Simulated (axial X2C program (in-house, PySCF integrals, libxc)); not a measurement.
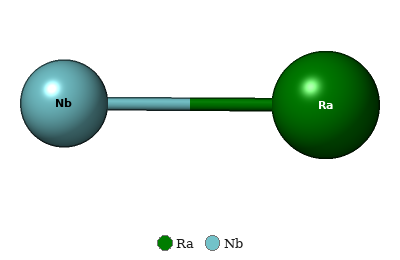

Figure 1. The molecule at the reference distance of 3.834 Å.

RaNb⁻: relativistic diatomic calculation

System: RaNb⁻, single determinant with M_S = 1 and |Λ| = 1.
Method: HF, spin-free X2C-1e, Ra dyall-av2z, Nb dyall-av2z (cores contracted) (axial X2C program (in-house, PySCF integrals, libxc)).

### Input file
```
{"zs": [88, 41], "q": -1, "bas": ["dyall-av2z", "dyall-av2z"], "levels": ["PBE0", "HF", "LDA", "r2SCAN"], "cc": false, "r0": 3.48, "npts": 10, "nst": 2, "ntry": 6}
```

The line is the task of a batch: nuclear charges, charge, bases, the levels to run, a first guess of the distance and further settings. This report covers HF without spin-orbit coupling. The log is that of the reference distance 3.834 Å.

Hardware: 1 thread of Arm Neoverse N1, 98 GiB of memory available, shared host.

The run was one of a batch that the task file lists, launched with:
```bash
python <driver script> task.json out
```

### The program's output
```
spin-free X2C-1e  HF
basis functions 249  fitting functions 1438  grid points 5809
iter        total energy     max residual
   1     -28792.073663263     7.15e-01
   2     -28792.127025058     1.72e-02
   3     -28792.134833273     8.26e-02
   4     -28792.141848818     7.37e-02
   5     -28792.145233447     1.37e-02
   6     -28792.147022455     2.49e-02
   7     -28792.147675020     1.54e-02
   8     -28792.148128527     1.87e-03
   9     -28792.148505792     1.06e-02
  10     -28792.148802950     1.13e-02
  11     -28792.148992514     4.45e-03
  12     -28792.149111900     2.23e-03
  13     -28792.149209652     5.87e-03
  14     -28792.149302044     5.28e-03
  15     -28792.149358109     1.82e-03
  16     -28792.149389140     1.18e-03
  17     -28792.149402910     1.68e-03
  18     -28792.149409174     8.27e-04
  19     -28792.149411894     1.12e-04
  20     -28792.149413306     4.99e-04
  21     -28792.149414248     4.00e-04
  22     -28792.149414885     7.07e-05
  23     -28792.149415302     1.81e-04
  24     -28792.149415546     2.03e-04
  25     -28792.149415645     8.62e-05
  26     -28792.149415680     1.32e-05
  27     -28792.149415702     5.60e-05
  28     -28792.149415726     6.26e-05
  29     -28792.149415753     3.22e-05
  30     -28792.149415780     1.38e-05
  31     -28792.149415801     3.48e-05
  32     -28792.149415811     2.82e-05
  33     -28792.149415815     8.55e-06
  34     -28792.149415816     1.52e-06
converged
one-electron -40267.50614249  Coulomb 11536.17893592  exact exchange -558.80639730  xc functional 0.00000000  nuclear repulsion 497.98418805
```

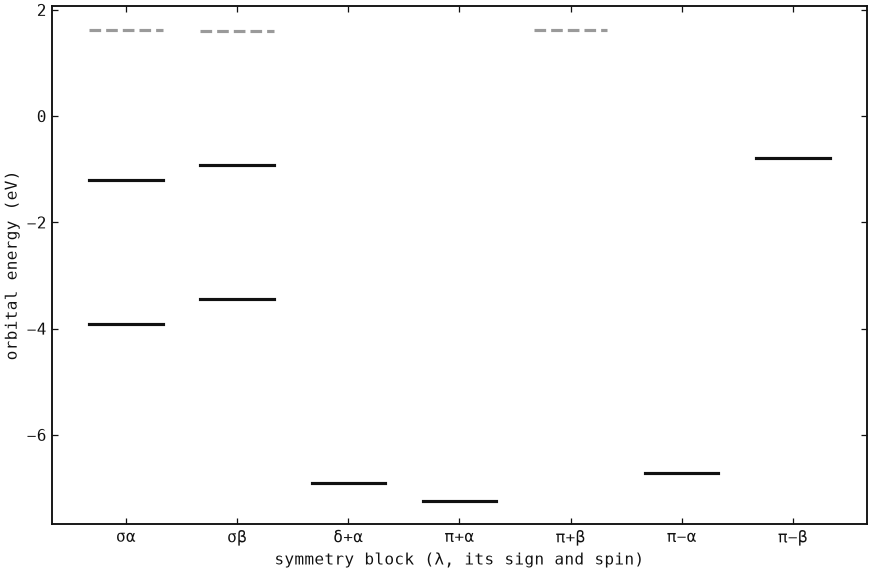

Figure 2. Orbital energies near the frontier at 3.83 Å, filled (solid) and empty (dashed); a label such as π−α means λ = −1 and α spin. The highest filled orbital (π−β; 50 % Nb p, 20 % Ra p) lies at −0.79 eV, the lowest empty one (σβ; 77 % Ra p, 14 % Ra s) at 1.61 eV.

### What the run reported

- outcome: not converged in a step after the SCF shown
- largest ⟨S²⟩ along the curve: 3.44
- wall time: 22 s
- peak memory: 0.63 GiB

### What went wrong

The SCF whose log is shown converged, but a later step did not. The run therefore gave no full result. Hartree–Fock lacks correlation, so it usually binds too weakly. ⟨S²⟩ reaches 3.44 where a pure state of this multiplicity has 2.00, so the determinant is spin-contaminated.
